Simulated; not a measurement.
## Electronic structure of BHOSe (SMILES O=B[SeH]) in real space

```xyz
4

B    -0.8418   -1.1370   -3.0732
O    -1.2627   -0.0999   -3.5190
Se   -0.1474   -2.7473   -2.3110
H    -0.6761   -3.5502   -3.4275
```

Geometry: B3LYP-D4/def2-TZVP.

Level of theory: isolated molecule in a Gaussian basis; Kohn-Sham density functional theory, functional PBE0.

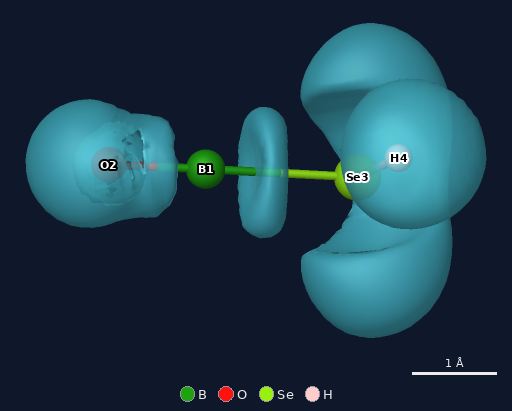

Figure 1. Isosurface of the ELF at 0.8 (cyan), seen from one side. Only the valence region is drawn (cores and ρ < 0.01 e/Å³ removed).

What do the ELF domains correspond to?

Answer. At this value the surface marks out one region between bonded B–Se atoms (shared pairs), one region around a hydrogen nucleus, one region on O in which the atom's valence shell and bonds are merged and one region wrapped around Se (its valence shell).


B–O (1.20 Å): the ELF peaks at about 0.85 between the atoms; a short, strongly polar bond. B–Se (1.91 Å): the ELF peaks at about 0.90 between the atoms (localised, covalent bonding).

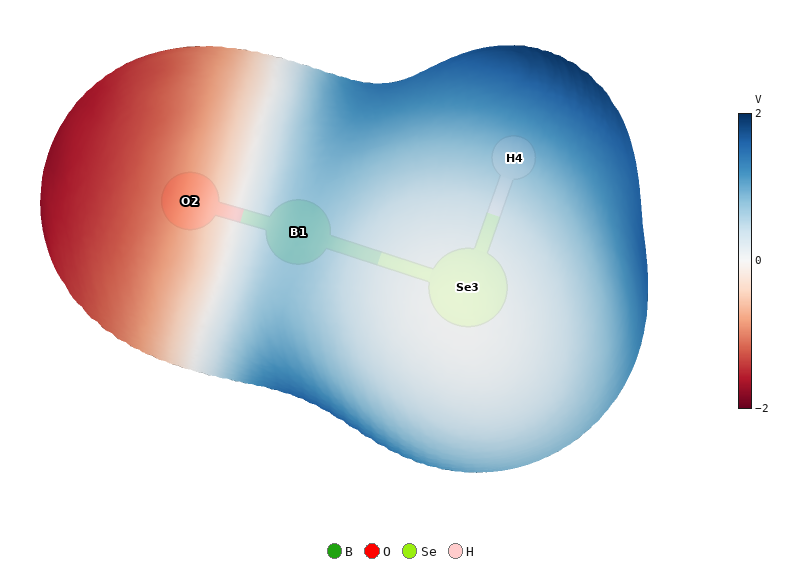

Figure 2. The molecular electrostatic potential painted on the density surface at 0.002 e/bohr³, seen across its widest extent; red is negative and blue positive.

Where is the surface potential most negative and most positive?

Answer. The most negative region (about −1.7 V) lies over O2, the most positive (about +1.9 V) over H4. O2 is a likely acceptor of a hydrogen bond.

What dipole moment does the calculation give?

Answer. Its dipole moment is 3.38 D.

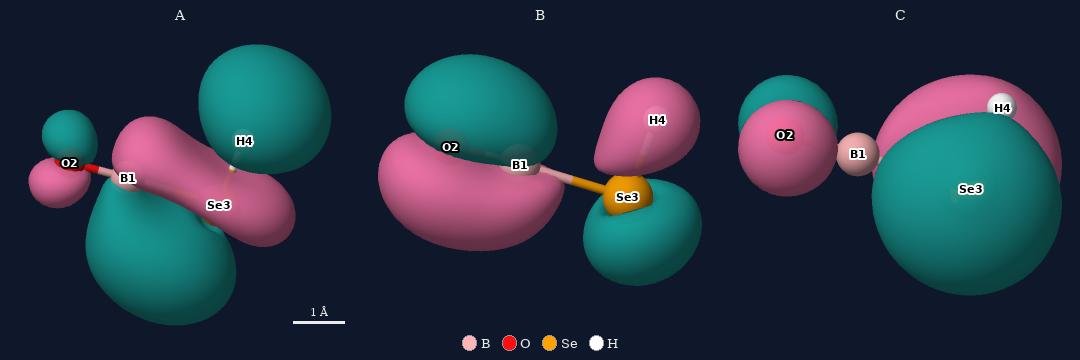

Figure 3. Three frontier orbitals at ±0.08 Å⁻³ᐟ² (teal and pink are the two phases), in no order.

Order the three orbitals by energy and name them.

Answer. B is the HOMO−1 (−10.12 eV). It lies mainly on O2 (about 65 %), B1 (about 20 %) and Se3 (about 10 %); it is symmetric in the molecular plane (an in-plane orbital: σ, lone-pair or in-plane π type). C is the HOMO (−8.19 eV). It lies mainly on Se3 (about 75 %) and O2 (about 10 %); it changes sign across the molecular plane (π type); π-antibonding (a node) across B1–O2. A is the LUMO (−1.18 eV). It lies mainly on Se3 (about 40 %), H4 (about 30 %), B1 (about 20 %) and O2 (about 5 %); it is symmetric in the molecular plane (an in-plane orbital: σ, lone-pair or in-plane π type).

What is the HOMO–LUMO gap?

Answer. 7.01 eV between the orbital energies.

Cost: the run behind this (4 atoms in its input) took 2.4 s on 2 threads of Arm Neoverse V1. The command was `dft run input.yaml --threads 2 --pin off --max-ram 4350MiB --events-out events.jsonl --progress --plain --runs-dir runs`. The host was shared with other jobs. The program was a development build.
